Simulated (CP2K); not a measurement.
# CH7GeNS (SMILES C[S][GeH2][NH2]): MNDO

What is the vertical electron affinity of CH7GeNS at MNDO? 

The calculation is run with CP2K 2026.2.

8 further runs of the same task are left out: 3 that didn't finish, 5 set aside as unsound or not needed.

## Step 1: Starting point

The species is CH7GeNS (11 atoms), meant as a singlet with charge 0. SMILES: `C[S][GeH2][NH2]`. Geometry: a GFN2-xTB relaxation, a rough one for these elements and not checked as a minimum. This is one conformer, not always the lowest.

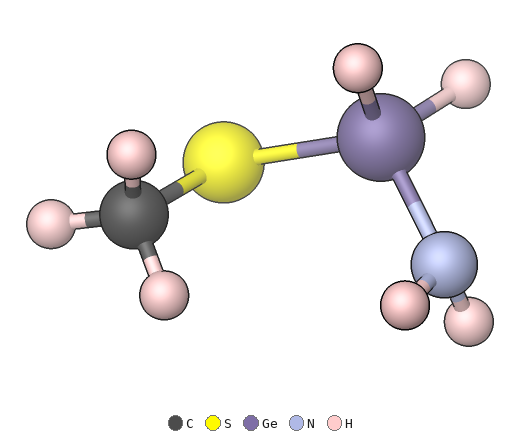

Viewed from a chosen angle; carbon dark grey, sulfur yellow, germanium purple, nitrogen light blue, hydrogen pink.

## Step 2: A single-point energy at MNDO

Input file job.inp:

```
&GLOBAL
  PROJECT job
  RUN_TYPE ENERGY
  PRINT_LEVEL MEDIUM
&END

&FORCE_EVAL
  METHOD Quickstep
  &DFT
    CHARGE 0
    MULTIPLICITY 1
    &QS
      METHOD MNDO
      EPS_DEFAULT 1.0E-10
      &SE
        &COULOMB
          CUTOFF [angstrom] 50
          RC_RANGE [angstrom] 0
        &END
        &EXCHANGE
          CUTOFF [angstrom] 50
          RC_RANGE [angstrom] 0
        &END
      &END
    &END
    &POISSON
      PERIODIC NONE
      POISSON_SOLVER ANALYTIC
    &END
    &SCF
      SCF_GUESS ATOMIC
      EPS_SCF 1.0E-06
      MAX_SCF 150
      ADDED_MOS 4
      &DIAGONALIZATION
        ALGORITHM STANDARD
      &END
      &MIXING
        METHOD DIRECT_P_MIXING
        ALPHA 0.4
      &END
    &END
    &PRINT
      &MOMENTS
        PERIODIC F
        REFERENCE COM
        MAX_MOMENT 1
      &END
      &MO ON
        ENERGIES T
        OCCUPATION_NUMBERS T
        NDIGITS 6
        &EACH
          QS_SCF 0
        &END
        ADD_LAST NUMERIC
      &END
      &HIRSHFELD OFF
      &END
    &END
  &END
  &SUBSYS
    &CELL
      ABC [angstrom] 16.2 16.5 15.5
      PERIODIC NONE
    &END
    &COORD
      C      6.520655     9.453140     8.051630
      S      8.320495     9.430980     7.743870
      Ge     8.715635     7.271800     8.149990
      N      7.953715     6.121770     6.975710
      H      6.208515    10.487540     7.961470
      H      6.309625     9.089190     9.053690
      H      6.005905     8.849020     7.308620
      H     10.194095     7.044620     8.070310
      H      8.146435     6.881480     9.490540
      H      6.950245     6.012460     7.003830
      H      8.238875     6.202010     6.009460
    &END
  &END
&END
```

Started as:

```sh
OMP_NUM_THREADS=1 cp2k.psmp -i job.inp -o job.out
```

The log of the run:

```text
CP2K| version string:                                       CP2K version 2026.2
[...]
 GLOBAL| Method name                                                        CP2K
[...]
 GLOBAL| Run type                                                         ENERGY
[...]
                             - Atoms:                                         11
[...]
                             - Spherical basis functions:                     23
[...]
 Number of electrons:                                                         26
[...]
     1 P_Mix/Diag. 0.40E+00    0.0     0.88407350       -21.2620561742 -2.13E+01
[...]
    16 DIIS/Diag.  0.19E-06    0.0     0.00000049       -27.3222039530 -4.92E-11
  *** SCF run converged in    16 steps ***
  Core-core repulsion energy [eV]:                           1527.91390372411911
  Core Hamiltonian energy [eV]:                             -1175.51123358459949
  Two-electron integral energy [eV]:                        -2191.75529942422872
  Electronic energy [eV]:                                   -2271.38888329671363
  Total energy [eV]:                                         -743.47497957259475
  Atomic reference energy [eV]:                               743.55866555295108
  Heat of formation [kcal/mol]:                                 1.92984470576816
[...]
 SE_DIPOLE| Moment [Debye]          1.65510210       1.22042431      -0.02399627
 SE_DIPOLE| Derivative [a.u.]       0.00000000       0.00000000       0.00000000
 ENERGY| Total FORCE_EVAL ( QS ) energy [hartree]            -27.322203953014402
[...]
```

Wall time 0.47 s (1 thread of Arm Neoverse N1, shared host); peak memory 0.13 GiB.

## Step 3: The doublet anion

Input file run.inp:

```
&GLOBAL
    PROJECT_NAME run
    RUN_TYPE ENERGY
    PRINT_LEVEL MEDIUM
&END GLOBAL

&FORCE_EVAL
    METHOD QUICKSTEP
    &DFT
        CHARGE -1
        MULTIPLICITY 2
        LSD T
        &QS
            METHOD MNDO
            EPS_DEFAULT 1.0E-10
            &SE
                &COULOMB
                    CUTOFF [angstrom] 50
                    RC_RANGE [angstrom] 0
                &END COULOMB
                &EXCHANGE
                    CUTOFF [angstrom] 50
                    RC_RANGE [angstrom] 0
                &END EXCHANGE
            &END SE
        &END QS
        &POISSON
            PERIODIC NONE
            POISSON_SOLVER ANALYTIC
        &END POISSON
        &SCF
            SCF_GUESS ATOMIC
            EPS_SCF 1.0E-06
            MAX_SCF 150
            ADDED_MOS 8
            &DIAGONALIZATION
                ALGORITHM STANDARD
            &END DIAGONALIZATION
            &MIXING
                METHOD DIRECT_P_MIXING
                ALPHA 0.4
            &END MIXING
        &END SCF
        &PRINT
            &MOMENTS
                PERIODIC F
                REFERENCE COM
                MAX_MOMENT 1
            &END MOMENTS
            &MO ON
                ENERGIES T
                OCCUPATION_NUMBERS T
                NDIGITS 6
                &EACH
                    QS_SCF 0
                &END EACH
                ADD_LAST NUMERIC
            &END MO
            &HIRSHFELD OFF
            &END HIRSHFELD
        &END PRINT
    &END DFT
    &SUBSYS
        &CELL
            ABC 16.2 16.5 15.5
            PERIODIC NONE
        &END CELL
        &COORD
            C      6.520655     9.453140     8.051630
            S      8.320495     9.430980     7.743870
            Ge     8.715635     7.271800     8.149990
            N      7.953715     6.121770     6.975710
            H      6.208515    10.487540     7.961470
            H      6.309625     9.089190     9.053690
            H      6.005905     8.849020     7.308620
            H     10.194095     7.044620     8.070310
            H      8.146435     6.881480     9.490540
            H      6.950245     6.012460     7.003830
            H      8.238875     6.202010     6.009460
        &END COORD
    &END SUBSYS
&END FORCE_EVAL
```

Started as:

```sh
OMP_NUM_THREADS=1 cp2k.psmp -i run.inp -o run.out
```

The log of the run:

```text
CP2K| version string:                                       CP2K version 2026.2
[...]
 GLOBAL| Method name                                                        CP2K
[...]
 GLOBAL| Run type                                                         ENERGY
[...]
                             - Atoms:                                         11
[...]
                             - Spherical basis functions:                     23
[...]
 Number of electrons:                                                         14
[...]
     1 P_Mix/Diag. 0.40E+00    0.0     0.44939726       -21.4492596757 -2.14E+01
[...]
    24 DIIS/Diag.  0.34E-06    0.0     0.00000080       -27.3298316879 -5.94E-12
  *** SCF run converged in    24 steps ***
  Core-core repulsion energy [eV]:                           1527.91390372411911
  Core Hamiltonian energy [eV]:                             -1198.35955014285878
  Two-electron integral energy [eV]:                        -2146.47378875131699
  Electronic energy [eV]:                                   -2271.59644451851727
  Total energy [eV]:                                         -743.68254079439794
  Atomic reference energy [eV]:                               743.55866555295108
  Heat of formation [kcal/mol]:                                -2.85663115690514
[...]
 SE_DIPOLE| Moment [Debye]          1.38401941       2.32111181       0.20199358
 SE_DIPOLE| Derivative [a.u.]       0.00000000       0.00000000       0.00000000
 ENERGY| Total FORCE_EVAL ( QS ) energy [hartree]            -27.329831687895414
[...]
```

It took 0.51 s on 1 thread of Arm Neoverse N1, shared host; peak memory 0.13 GiB.

## Step 4: Outcome

At MNDO:

| quantity | value |
| --- | --- |
| singlet CH7GeNS: total energy | -27.32220 Eh |
| singlet CH7GeNS: dipole moment | 2.06 D |
| singlet CH7GeNS: HOMO energy | -9.77 eV |
| singlet CH7GeNS: LUMO energy | 0.15 eV |
| singlet CH7GeNS: HOMO–LUMO gap | 9.92 eV |
| singlet CH7GeNS: heat of formation | 1.9 kcal/mol |
| doublet anion: total energy | -27.32983 Eh |
| doublet anion: HOMO energy (highest over α and β) | -0.55 eV |
| doublet anion: LUMO energy (lowest over α and β) | 7.42 eV |
| doublet anion: heat of formation | -2.9 kcal/mol |
| vertical electron affinity (to the doublet anion) | 0.208 eV |

At fixed nuclei the extra electron is bound by 0.21 eV (4.8 kcal/mol). A minimal valence basis can't be trusted even for the sign of an electron affinity.
